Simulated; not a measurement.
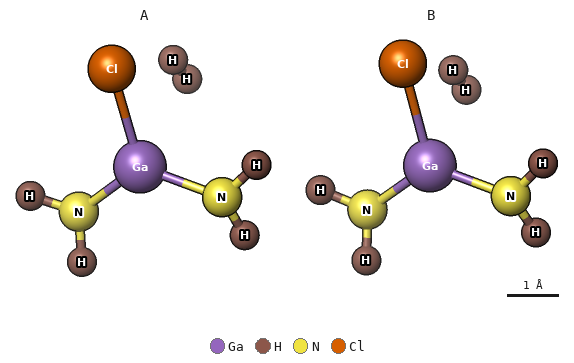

Two geometries of GaN$_{2}$H$_{6}$Cl, drawn at one scale. One is the start of a relaxation, the other its converged end. A ball-and-stick model, seen at a tilt.

These are results of RKS r2SCAN-D4/def2-SVP, not measurements. Settings: no spin polarisation; force threshold 0.03 eV/Å; at most 50 steps.

> Which geometry has the lower energy?

Structure A is the relaxed one. The run was meant to prepare an end point of a later path (reaction) calculation, from a guessed geometry; whether the relaxed structure still is that end point isn't judged here. The largest move after the best rigid fit is that of an H atom, 0.38 Å. Largest moves by element: H 0.38 Å, Cl 0.18 Å, Ga 0.12 Å, N 0.10 Å. Near-neighbour distances that change, for instance: Cl–Ga 2.216 → 2.158 Å, H–H 0.719 → 0.760 Å. The energy falls by 9.40 kJ/mol in 7 accepted moves (8 points after the start). Largest force component: 1.7 eV/Å at the start, 0.021 eV/Å at the end. The line search rejected the trial step at point 4 of the run, counted from 0. Cost: 23 s on 4 threads of Arm Neoverse V1, with other jobs on the host, peak memory 0.19 GiB.

Limits of the set-up: the start holds two separate molecules, 2.6 Å apart at their closest, whose relative position is a soft coordinate.
